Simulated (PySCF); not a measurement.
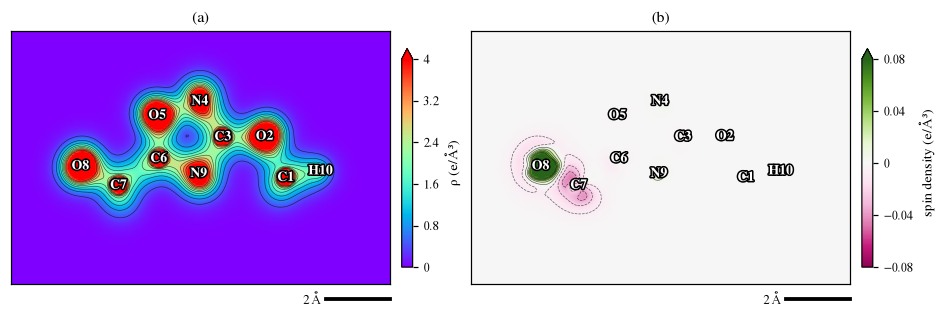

C4H5N2O3 (doublet). (a) electron density; (b) spin density on the plane of atoms O2, C3 and N4.

Geometry: GFN2-xTB.

All numbers below come from UKS B3LYP, pcH-1 on C H N O, non-relativistic, mean-field spin-orbit, GIAO in PySCF 2.14.0, density-fitted response routines.

```csv
atom,x (Å),y (Å),z (Å)
C,-2.6229,0.2394,-0.3771
O,-1.9957,-0.9484,0.0845
C,-0.6927,-0.8916,0.2082
N,0.0264,-1.9146,0.6270
O,1.3009,-1.4605,0.6225
C,1.2757,-0.2000,0.2047
C,2.5131,0.6329,0.0764
O,3.6626,0.0974,0.3609
N,0.0637,0.2075,-0.0673
H,-3.6908,0.0364,-0.3520
H,-2.3044,0.4723,-1.3956
H,-2.3786,1.0830,0.2715
H,2.5047,1.0756,-0.9549
H,2.3373,1.5701,0.6691
```

### Interpret the plot.

- The section cuts through C, O, N and H sites.
- C–O (1.30 Å): the density is about 2.7 e/Å³ at the midpoint.
- C–N (1.31 Å): the density is about 2.6 e/Å³ at the midpoint.
- N–O (1.35 Å): ρ at the midpoint is about 2.4 e/Å³.
- C–C (1.50 Å): ρ is about 1.8 e/Å³ halfway.
- C–H (1.09 Å): the density is about 2.1 e/Å³ at the midpoint.
- The unpaired spin (1 electron) lies mostly on O8 (about 0.8), H14 (about 0.1) and H13 (about 0.1), in electrons by Hirshfeld's partition.

Cost: the PySCF run behind this (14 atoms in its input) took 91 s (wall time) on one thread of Arm Neoverse V1, with a peak memory of 1 GiB. The host was shared with other jobs, which can slow a run.
